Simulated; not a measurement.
**Molecular dynamics, with input and output: AlBH₄SF (charge +1) (part 1 of 5)**

System: AlBH₄SF, charge +1.
Method: RKS PBE0-D4/def2-SVP.

It belongs to a series of runs on one base structure; here: dynamics from the highest image of the converged band. Figures and captions count atoms from 1; the log counts them from 0 in places.

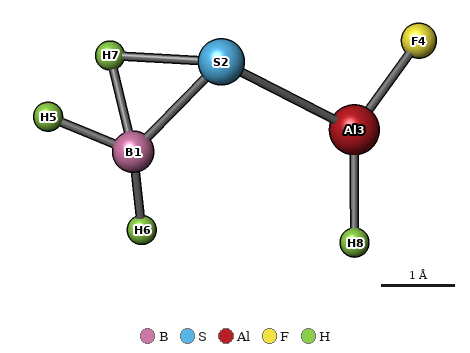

**Figure 1.** The starting structure (ball-and-stick view, seen at a tilt; atoms are numbered from 1 in the order of the input). Sticks mark near contacts. Bond lengths as drawn: Al–F 1.64 Å, Al–H 1.55 Å, Al–S 2.36 Å, B–H 1.20 to 1.37 Å, B–S 1.79 Å and H–S 1.64 Å.

Results in brief

| quantity | value |
| --- | --- |
| outcome | finished |
| mean temperature over the second half | 636 K |
| trajectory | 200 steps, 100 fs |
| ensemble | nve |
| temperature in the input | 300.0 K |
| time step | 0.5 fs |
| potential energy (last step) | −20865.1743 eV |
| mean-field energy (last step) | −20865.0717 eV |
| largest force (length of the vector) (last step) | 1.418 eV/Å |
| hardware | 2 threads of Intel Xeon (Granite Rapids), 16 GiB of memory available, shared host |
| wall time | 3 min (CPU time 5.6 min) |
| peak memory | 0.18 GiB |

Notes

So short a trajectory is not equilibrated.

The input
```yaml
crystal:
  periodic: [false, false, false]
  atoms:
    - { symbol: B, position_ang: [0.480841, 1.216687, -0.224417] }
    - { symbol: S, position_ang: [0.925014, -0.462488, -0.658761] }
    - { symbol: Al, position_ang: [-0.589082, -1.565859, 0.783794] }
    - { symbol: F, position_ang: [-1.140228, -2.899572, 0.013953] }
    - { symbol: H, position_ang: [0.728851, 2.014602, -1.177519] }
    - { symbol: H, position_ang: [-0.181038, 1.653033, 0.673913] }
    - { symbol: H, position_ang: [0.571416, 0.871657, -1.547332] }
    - { symbol: H, position_ang: [-0.795785, -0.828061, 2.136378] }
total_charge: 1
basis:
  gaussian: { orbitals: def2-SVP }
hamiltonian:
  xc: pbe0
  dispersion: d4
md:
  timestep: 0.5
  n_steps: 200
  ensemble: nve
  temperature: 300.0
  initial_velocities: maxwell_boltzmann
  seed: 8531
```

Command:
```bash
dft run input.yaml --threads 2 --pin off --max-ram 3072MiB --backend cpu --events-out ev --progress --plain --runs-dir out
```

What the program printed
```
Engine: dft, x86_64-unknown-linux-gnu
Functional definition: PBE0
  parameter a = 0.25
  parameter kappa = 0.804
  parameter beta = 0.06672455060314922
  exchange = (1 - a)*pbe_x(kappa = kappa, mu = beta*pi^2/3) + a*exact_x
  correlation = pbe_c(beta = beta)
865 factors; integrals over basis functions are off by at most 4.7e-4 eV
mean field evaluation 1: about -20857.8379 eV, gradient 6.4e1 eV
mean field evaluation 2: about -20825.9750 eV, gradient 1.5e2 eV
mean field evaluation 4: about -20864.6994 eV, gradient 5.8e0 eV
mean field evaluation 8: about -20864.8274 eV, gradient 4.8e-1 eV
mean field evaluation 16: about -20864.8282 eV, gradient 1.5e-5 eV
mean field -20864.82817996 eV, -766.7682929250 hartree, gradient 1.5e-5 eV, S^2 0.000000; 0 other end points of the search recorded, 0 dependent functions left out
the calculation of the forces begins
reference -20864.82821012 eV, -766.7682940334 hartree; 23, 23 occupied and 61, 61 virtual orbitals, 865 factors
md step     0: t =     0.00 fs  T =   300.0 K  F+E_penalty+E_count = -20864.94447692 eV  E_kin = 0.232668 eV  conserved = -20864.71180892 eV  (27 SCF iters)
these checks for a lower state are left out or cut short: starts, cluster_reference, orbital_swaps, neighbouring_geometries, increment
865 factors; integrals over basis functions are off by at most 4.7e-4 eV
mean field -20864.82445538 eV, -766.7681560494 hartree, gradient 8.3e-6 eV, S^2 0.000000; 0 other end points of the search recorded, 0 dependent functions left out
the calculation of the forces begins
reference -20864.82448553 eV, -766.7681571571 hartree; 23, 23 occupied and 61, 61 virtual orbitals, 865 factors
md step     1: t =     0.50 fs  T =   295.2 K  F+E_penalty+E_count = -20864.94069978 eV  E_kin = 0.228941 eV  conserved = -20864.71175904 eV  (32 SCF iters, 3 dispersion substeps)
[... from here on the SCF iterations and repeated set-up lines of each step are left out, up to the last step ...]
md step     2: t =     1.00 fs  T =   282.2 K  F+E_penalty+E_count = -20864.93050594 eV  E_kin = 0.218876 eV  conserved = -20864.71163015 eV  (32 SCF iters, 3 dispersion substeps)
md step     3: t =     1.50 fs  T =   263.6 K  F+E_penalty+E_count = -20864.91592377 eV  E_kin = 0.204465 eV  conserved = -20864.71145915 eV  (32 SCF iters, 3 dispersion substeps)
md step     4: t =     2.00 fs  T =   242.9 K  F+E_penalty+E_count = -20864.89966934 eV  E_kin = 0.188386 eV  conserved = -20864.71128357 eV  (32 SCF iters, 3 dispersion substeps)
md step     5: t =     2.50 fs  T =   223.6 K  F+E_penalty+E_count = -20864.88455023 eV  E_kin = 0.173415 eV  conserved = -20864.71113522 eV  (32 SCF iters, 3 dispersion substeps)
md step     6: t =     3.00 fs  T =   208.8 K  F+E_penalty+E_count = -20864.87295395 eV  E_kin = 0.161917 eV  conserved = -20864.71103648 eV  (24 SCF iters, 3 dispersion substeps)
md step     7: t =     3.50 fs  T =   200.5 K  F+E_penalty+E_count = -20864.86647935 eV  E_kin = 0.155480 eV  conserved = -20864.71099960 eV  (24 SCF iters, 3 dispersion substeps)
md step     8: t =     4.00 fs  T =   199.5 K  F+E_penalty+E_count = -20864.86573203 eV  E_kin = 0.154705 eV  conserved = -20864.71102668 eV  (24 SCF iters, 3 dispersion substeps)
md step     9: t =     4.50 fs  T =   205.2 K  F+E_penalty+E_count = -20864.87028720 eV  E_kin = 0.159177 eV  conserved = -20864.71110992 eV  (32 SCF iters, 3 dispersion substeps)
md step    10: t =     5.00 fs  T =   216.1 K  F+E_penalty+E_count = -20864.87881401 eV  E_kin = 0.167581 eV  conserved = -20864.71123262 eV  (31 SCF iters, 3 dispersion substeps)
md step    11: t =     5.50 fs  T =   229.5 K  F+E_penalty+E_count = -20864.88934967 eV  E_kin = 0.177980 eV  conserved = -20864.71136984 eV  (32 SCF iters, 3 dispersion substeps)
md step    12: t =     6.00 fs  T =   242.7 K  F+E_penalty+E_count = -20864.89970841 eV  E_kin = 0.188219 eV  conserved = -20864.71148937 eV  (32 SCF iters, 3 dispersion substeps)
md step    13: t =     6.50 fs  T =   253.3 K  F+E_penalty+E_count = -20864.90799865 eV  E_kin = 0.196443 eV  conserved = -20864.71155597 eV  (32 SCF iters, 3 dispersion substeps)
md step    14: t =     7.00 fs  T =   260.0 K  F+E_penalty+E_count = -20864.91318272 eV  E_kin = 0.201644 eV  conserved = -20864.71153831 eV  (31 SCF iters, 3 dispersion substeps)
md step    15: t =     7.50 fs  T =   263.2 K  F+E_penalty+E_count = -20864.91555806 eV  E_kin = 0.204136 eV  conserved = -20864.71142176 eV  (31 SCF iters, 3 dispersion substeps)
md step    16: t =     8.00 fs  T =   265.3 K  F+E_penalty+E_count = -20864.91697084 eV  E_kin = 0.205750 eV  conserved = -20864.71122082 eV  (31 SCF iters, 3 dispersion substeps)
md step    17: t =     8.50 fs  T =   270.2 K  F+E_penalty+E_count = -20864.92057041 eV  E_kin = 0.209584 eV  conserved = -20864.71098633 eV  (26 SCF iters, 3 dispersion substeps)
md step    18: t =     9.00 fs  T =   282.7 K  F+E_penalty+E_count = -20864.93001862 eV  E_kin = 0.219223 eV  conserved = -20864.71079598 eV  (31 SCF iters, 3 dispersion substeps)
md step    19: t =     9.50 fs  T =   306.3 K  F+E_penalty+E_count = -20864.94831209 eV  E_kin = 0.237585 eV  conserved = -20864.71072692 eV  (30 SCF iters, 3 dispersion substeps)
md step    20: t =    10.00 fs  T =   342.7 K  F+E_penalty+E_count = -20864.97663344 eV  E_kin = 0.265812 eV  conserved = -20864.71082165 eV  (31 SCF iters, 3 dispersion substeps)
md step    21: t =    10.50 fs  T =   390.3 K  F+E_penalty+E_count = -20865.01373219 eV  E_kin = 0.302665 eV  conserved = -20864.71106712 eV  (31 SCF iters, 3 dispersion substeps)
md step    22: t =    11.00 fs  T =   444.5 K  F+E_penalty+E_count = -20865.05614161 eV  E_kin = 0.344745 eV  conserved = -20864.71139695 eV  (31 SCF iters, 3 dispersion substeps)
md step    23: t =    11.50 fs  T =   499.6 K  F+E_penalty+E_count = -20865.09919760 eV  E_kin = 0.387485 eV  conserved = -20864.71171281 eV  (31 SCF iters, 3 dispersion substeps)
md step    24: t =    12.00 fs  T =   550.1 K  F+E_penalty+E_count = -20865.13854619 eV  E_kin = 0.426634 eV  conserved = -20864.71191253 eV  (31 SCF iters, 3 dispersion substeps)
md step    25: t =    12.50 fs  T =   592.8 K  F+E_penalty+E_count = -20865.17168813 eV  E_kin = 0.459766 eV  conserved = -20864.71192236 eV  (30 SCF iters, 3 dispersion substeps)
md step    26: t =    13.00 fs  T =   628.3 K  F+E_penalty+E_count = -20865.19902664 eV  E_kin = 0.487288 eV  conserved = -20864.71173884 eV  (30 SCF iters, 3 dispersion substeps)
md step    27: t =    13.50 fs  T =   660.6 K  F+E_penalty+E_count = -20865.22379835 eV  E_kin = 0.512338 eV  conserved = -20864.71146083 eV  (31 SCF iters, 3 dispersion substeps)
md step    28: t =    14.00 fs  T =   695.3 K  F+E_penalty+E_count = -20865.25048284 eV  E_kin = 0.539220 eV  conserved = -20864.71126256 eV  (30 SCF iters, 3 dispersion substeps)
md step    29: t =    14.50 fs  T =   736.1 K  F+E_penalty+E_count = -20865.28219865 eV  E_kin = 0.570917 eV  conserved = -20864.71128170 eV  (31 SCF iters, 3 dispersion substeps)
md step    30: t =    15.00 fs  T =   783.0 K  F+E_penalty+E_count = -20865.31875464 eV  E_kin = 0.607248 eV  conserved = -20864.71150688 eV  (31 SCF iters, 3 dispersion substeps)
md step    31: t =    15.50 fs  T =   831.9 K  F+E_penalty+E_count = -20865.35694200 eV  E_kin = 0.645150 eV  conserved = -20864.71179164 eV  (30 SCF iters, 3 dispersion substeps)
md step    32: t =    16.00 fs  T =   877.7 K  F+E_penalty+E_count = -20865.39272348 eV  E_kin = 0.680738 eV  conserved = -20864.71198545 eV  (31 SCF iters, 3 dispersion substeps)
md step    33: t =    16.50 fs  T =   916.7 K  F+E_penalty+E_count = -20865.42300479 eV  E_kin = 0.710974 eV  conserved = -20864.71203112 eV  (31 SCF iters, 3 dispersion substeps)
md step    34: t =    17.00 fs  T =   946.7 K  F+E_penalty+E_count = -20865.44616911 eV  E_kin = 0.734223 eV  conserved = -20864.71194616 eV  (27 SCF iters, 3 dispersion substeps)
md step    35: t =    17.50 fs  T =   968.4 K  F+E_penalty+E_count = -20865.46287177 eV  E_kin = 0.751053 eV  conserved = -20864.71181855 eV  (31 SCF iters, 3 dispersion substeps)
md step    36: t =    18.00 fs  T =   984.3 K  F+E_penalty+E_count = -20865.47511957 eV  E_kin = 0.763382 eV  conserved = -20864.71173733 eV  (31 SCF iters, 3 dispersion substeps)
md step    37: t =    18.50 fs  T =   996.1 K  F+E_penalty+E_count = -20865.48425271 eV  E_kin = 0.772520 eV  conserved = -20864.71173289 eV  (31 SCF iters, 3 dispersion substeps)
md step    38: t =    19.00 fs  T =  1003.8 K  F+E_penalty+E_count = -20865.49031569 eV  E_kin = 0.778522 eV  conserved = -20864.71179383 eV  (31 SCF iters, 3 dispersion substeps)
md step    39: t =    19.50 fs  T =  1006.4 K  F+E_penalty+E_count = -20865.49240932 eV  E_kin = 0.780519 eV  conserved = -20864.71189072 eV  (31 SCF iters, 3 dispersion substeps)
md step    40: t =    20.00 fs  T =  1002.1 K  F+E_penalty+E_count = -20865.48921517 eV  E_kin = 0.777227 eV  conserved = -20864.71198817 eV  (31 SCF iters, 3 dispersion substeps)
md step    41: t =    20.50 fs  T =   989.4 K  F+E_penalty+E_count = -20865.47940166 eV  E_kin = 0.767372 eV  conserved = -20864.71203000 eV  (31 SCF iters, 3 dispersion substeps)
md step    42: t =    21.00 fs  T =   967.6 K  F+E_penalty+E_count = -20865.46238539 eV  E_kin = 0.750456 eV  conserved = -20864.71192910 eV  (31 SCF iters, 3 dispersion substeps)
md step    43: t =    21.50 fs  T =   938.8 K  F+E_penalty+E_count = -20865.43972232 eV  E_kin = 0.728097 eV  conserved = -20864.71162539 eV  (31 SCF iters, 3 dispersion substeps)
md step    44: t =    22.00 fs  T =   908.8 K  F+E_penalty+E_count = -20865.41600520 eV  E_kin = 0.704813 eV  conserved = -20864.71119200 eV  (31 SCF iters, 3 dispersion substeps)
md step    45: t =    22.50 fs  T =   885.5 K  F+E_penalty+E_count = -20865.39761611 eV  E_kin = 0.686732 eV  conserved = -20864.71088423 eV  (30 SCF iters, 3 dispersion substeps)
md step    46: t =    23.00 fs  T =   874.1 K  F+E_penalty+E_count = -20865.38888027 eV  E_kin = 0.677900 eV  conserved = -20864.71098048 eV  (30 SCF iters, 3 dispersion substeps)
md step    47: t =    23.50 fs  T =   872.4 K  F+E_penalty+E_count = -20865.38811563 eV  E_kin = 0.676631 eV  conserved = -20864.71148439 eV  (31 SCF iters, 3 dispersion substeps)
md step    48: t =    24.00 fs  T =   871.2 K  F+E_penalty+E_count = -20865.38769601 eV  E_kin = 0.675630 eV  conserved = -20864.71206590 eV  (30 SCF iters, 3 dispersion substeps)
md step    49: t =    24.50 fs  T =   859.4 K  F+E_penalty+E_count = -20865.37886503 eV  E_kin = 0.666510 eV  conserved = -20864.71235553 eV  (31 SCF iters, 3 dispersion substeps)
md step    50: t =    25.00 fs  T =   831.6 K  F+E_penalty+E_count = -20865.35720424 eV  E_kin = 0.644975 eV  conserved = -20864.71222908 eV  (30 SCF iters, 3 dispersion substeps)
md step    51: t =    25.50 fs  T =   790.2 K  F+E_penalty+E_count = -20865.32463668 eV  E_kin = 0.612825 eV  conserved = -20864.71181195 eV  (31 SCF iters, 3 dispersion substeps)
md step    52: t =    26.00 fs  T =   743.1 K  F+E_penalty+E_count = -20865.28762454 eV  E_kin = 0.576303 eV  conserved = -20864.71132183 eV  (27 SCF iters, 3 dispersion substeps)
md step    53: t =    26.50 fs  T =   699.9 K  F+E_penalty+E_count = -20865.25378468 eV  E_kin = 0.542848 eV  conserved = -20864.71093646 eV  (32 SCF iters, 3 dispersion substeps)
md step    54: t =    27.00 fs  T =   668.3 K  F+E_penalty+E_count = -20865.22909305 eV  E_kin = 0.518337 eV  conserved = -20864.71075643 eV  (23 SCF iters, 3 dispersion substeps)
md step    55: t =    27.50 fs  T =   651.8 K  F+E_penalty+E_count = -20865.21636447 eV  E_kin = 0.505542 eV  conserved = -20864.71082241 eV  (23 SCF iters, 3 dispersion substeps)
md step    56: t =    28.00 fs  T =   649.2 K  F+E_penalty+E_count = -20865.21461687 eV  E_kin = 0.503497 eV  conserved = -20864.71112013 eV  (25 SCF iters, 3 dispersion substeps)
md step    57: t =    28.50 fs  T =   654.6 K  F+E_penalty+E_count = -20865.21921357 eV  E_kin = 0.507661 eV  conserved = -20864.71155290 eV  (24 SCF iters, 3 dispersion substeps)
md step    58: t =    29.00 fs  T =   659.5 K  F+E_penalty+E_count = -20865.22337739 eV  E_kin = 0.511450 eV  conserved = -20864.71192721 eV  (24 SCF iters, 3 dispersion substeps)
md step    59: t =    29.50 fs  T =   656.7 K  F+E_penalty+E_count = -20865.22130029 eV  E_kin = 0.509277 eV  conserved = -20864.71202282 eV  (32 SCF iters, 3 dispersion substeps)
md step    60: t =    30.00 fs  T =   644.4 K  F+E_penalty+E_count = -20865.21150917 eV  E_kin = 0.499747 eV  conserved = -20864.71176237 eV  (32 SCF iters, 3 dispersion substeps)
md step    61: t =    30.50 fs  T =   627.3 K  F+E_penalty+E_count = -20865.19786266 eV  E_kin = 0.486502 eV  conserved = -20864.71136024 eV  (32 SCF iters, 3 dispersion substeps)
md step    62: t =    31.00 fs  T =   612.6 K  F+E_penalty+E_count = -20865.18627752 eV  E_kin = 0.475084 eV  conserved = -20864.71119343 eV  (31 SCF iters, 3 dispersion substeps)
md step    63: t =    31.50 fs  T =   603.3 K  F+E_penalty+E_count = -20865.17929340 eV  E_kin = 0.467889 eV  conserved = -20864.71140461 eV  (32 SCF iters, 3 dispersion substeps)
md step    64: t =    32.00 fs  T =   596.1 K  F+E_penalty+E_count = -20865.17403767 eV  E_kin = 0.462305 eV  conserved = -20864.71173259 eV  (32 SCF iters, 3 dispersion substeps)
md step    65: t =    32.50 fs  T =   585.4 K  F+E_penalty+E_count = -20865.16587884 eV  E_kin = 0.454049 eV  conserved = -20864.71183033 eV  (32 SCF iters, 3 dispersion substeps)
md step    66: t =    33.00 fs  T =   569.7 K  F+E_penalty+E_count = -20865.15344539 eV  E_kin = 0.441831 eV  conserved = -20864.71161483 eV  (32 SCF iters, 3 dispersion substeps)
md step    67: t =    33.50 fs  T =   552.8 K  F+E_penalty+E_count = -20865.14000319 eV  E_kin = 0.428740 eV  conserved = -20864.71126367 eV  (24 SCF iters, 3 dispersion substeps)
md step    68: t =    34.00 fs  T =   541.5 K  F+E_penalty+E_count = -20865.13094428 eV  E_kin = 0.419942 eV  conserved = -20864.71100231 eV  (25 SCF iters, 3 dispersion substeps)
md step    69: t =    34.50 fs  T =   540.7 K  F+E_penalty+E_count = -20865.13033279 eV  E_kin = 0.419380 eV  conserved = -20864.71095295 eV  (25 SCF iters, 3 dispersion substeps)
md step    70: t =    35.00 fs  T =   551.6 K  F+E_penalty+E_count = -20865.13893066 eV  E_kin = 0.427811 eV  conserved = -20864.71112016 eV  (25 SCF iters, 3 dispersion substeps)
md step    71: t =    35.50 fs  T =   570.7 K  F+E_penalty+E_count = -20865.15409811 eV  E_kin = 0.442650 eV  conserved = -20864.71144776 eV  (31 SCF iters, 3 dispersion substeps)
md step    72: t =    36.00 fs  T =   591.6 K  F+E_penalty+E_count = -20865.17066439 eV  E_kin = 0.458812 eV  conserved = -20864.71185191 eV  (28 SCF iters, 3 dispersion substeps)
md step    73: t =    36.50 fs  T =   606.1 K  F+E_penalty+E_count = -20865.18225091 eV  E_kin = 0.470049 eV  conserved = -20864.71220193 eV  (31 SCF iters, 3 dispersion substeps)
md step    74: t =    37.00 fs  T =   607.4 K  F+E_penalty+E_count = -20865.18342160 eV  E_kin = 0.471113 eV  conserved = -20864.71230819 eV  (31 SCF iters, 3 dispersion substeps)
md step    75: t =    37.50 fs  T =   594.0 K  F+E_penalty+E_count = -20865.17271228 eV  E_kin = 0.460707 eV  conserved = -20864.71200493 eV  (32 SCF iters, 3 dispersion substeps)
md step    76: t =    38.00 fs  T =   572.1 K  F+E_penalty+E_count = -20865.15501979 eV  E_kin = 0.443674 eV  conserved = -20864.71134598 eV  (31 SCF iters, 3 dispersion substeps)
md step    77: t =    38.50 fs  T =   554.1 K  F+E_penalty+E_count = -20865.14047530 eV  E_kin = 0.429752 eV  conserved = -20864.71072305 eV  (25 SCF iters, 3 dispersion substeps)
md step    78: t =    39.00 fs  T =   551.7 K  F+E_penalty+E_count = -20865.13846612 eV  E_kin = 0.427862 eV  conserved = -20864.71060457 eV  (25 SCF iters, 3 dispersion substeps)
md step    79: t =    39.50 fs  T =   567.1 K  F+E_penalty+E_count = -20865.15084370 eV  E_kin = 0.439798 eV  conserved = -20864.71104545 eV  (25 SCF iters, 3 dispersion substeps)
md step    80: t =    40.00 fs  T =   592.5 K  F+E_penalty+E_count = -20865.17111463 eV  E_kin = 0.459483 eV  conserved = -20864.71163135 eV  (32 SCF iters, 3 dispersion substeps)
md step    81: t =    40.50 fs  T =   616.9 K  F+E_penalty+E_count = -20865.19037879 eV  E_kin = 0.478436 eV  conserved = -20864.71194233 eV  (32 SCF iters, 3 dispersion substeps)
md step    82: t =    41.00 fs  T =   634.0 K  F+E_penalty+E_count = -20865.20362150 eV  E_kin = 0.491732 eV  conserved = -20864.71188913 eV  (32 SCF iters, 3 dispersion substeps)
md step    83: t =    41.50 fs  T =   644.3 K  F+E_penalty+E_count = -20865.21134796 eV  E_kin = 0.499711 eV  conserved = -20864.71163742 eV  (32 SCF iters, 3 dispersion substeps)
md step    84: t =    42.00 fs  T =   652.3 K  F+E_penalty+E_count = -20865.21726056 eV  E_kin = 0.505869 eV  conserved = -20864.71139199 eV  (32 SCF iters, 3 dispersion substeps)
md step    85: t =    42.50 fs  T =   662.5 K  F+E_penalty+E_count = -20865.22508771 eV  E_kin = 0.513810 eV  conserved = -20864.71127798 eV  (32 SCF iters, 3 dispersion substeps)
md step    86: t =    43.00 fs  T =   677.2 K  F+E_penalty+E_count = -20865.23655463 eV  E_kin = 0.525221 eV  conserved = -20864.71133388 eV  (31 SCF iters, 3 dispersion substeps)
md step    87: t =    43.50 fs  T =   695.2 K  F+E_penalty+E_count = -20865.25073779 eV  E_kin = 0.539199 eV  conserved = -20864.71153865 eV  (31 SCF iters, 3 dispersion substeps)
md step    88: t =    44.00 fs  T =   712.5 K  F+E_penalty+E_count = -20865.26438960 eV  E_kin = 0.552579 eV  conserved = -20864.71181110 eV  (31 SCF iters, 3 dispersion substeps)
md step    89: t =    44.50 fs  T =   723.7 K  F+E_penalty+E_count = -20865.27328124 eV  E_kin = 0.561288 eV  conserved = -20864.71199356 eV  (31 SCF iters, 3 dispersion substeps)
md step    90: t =    45.00 fs  T =   725.8 K  F+E_penalty+E_count = -20865.27476715 eV  E_kin = 0.562872 eV  conserved = -20864.71189474 eV  (32 SCF iters, 3 dispersion substeps)
md step    91: t =    45.50 fs  T =   721.1 K  F+E_penalty+E_count = -20865.27067588 eV  E_kin = 0.559219 eV  conserved = -20864.71145688 eV  (27 SCF iters, 3 dispersion substeps)
md step    92: t =    46.00 fs  T =   718.1 K  F+E_penalty+E_count = -20865.26789308 eV  E_kin = 0.556943 eV  conserved = -20864.71095055 eV  (31 SCF iters, 3 dispersion substeps)
md step    93: t =    46.50 fs  T =   726.2 K  F+E_penalty+E_count = -20865.27406409 eV  E_kin = 0.563202 eV  conserved = -20864.71086210 eV  (32 SCF iters, 3 dispersion substeps)
md step    94: t =    47.00 fs  T =   746.7 K  F+E_penalty+E_count = -20865.29049000 eV  E_kin = 0.579111 eV  conserved = -20864.71137894 eV  (32 SCF iters, 3 dispersion substeps)
md step    95: t =    47.50 fs  T =   770.3 K  F+E_penalty+E_count = -20865.30950279 eV  E_kin = 0.597387 eV  conserved = -20864.71211600 eV  (32 SCF iters, 3 dispersion substeps)
md step    96: t =    48.00 fs  T =   783.3 K  F+E_penalty+E_count = -20865.32000620 eV  E_kin = 0.607480 eV  conserved = -20864.71252605 eV  (31 SCF iters, 3 dispersion substeps)
md step    97: t =    48.50 fs  T =   777.7 K  F+E_penalty+E_count = -20865.31555766 eV  E_kin = 0.603153 eV  conserved = -20864.71240470 eV  (32 SCF iters, 3 dispersion substeps)
md step    98: t =    49.00 fs  T =   755.3 K  F+E_penalty+E_count = -20865.29773525 eV  E_kin = 0.585814 eV  conserved = -20864.71192089 eV  (32 SCF iters, 3 dispersion substeps)
```
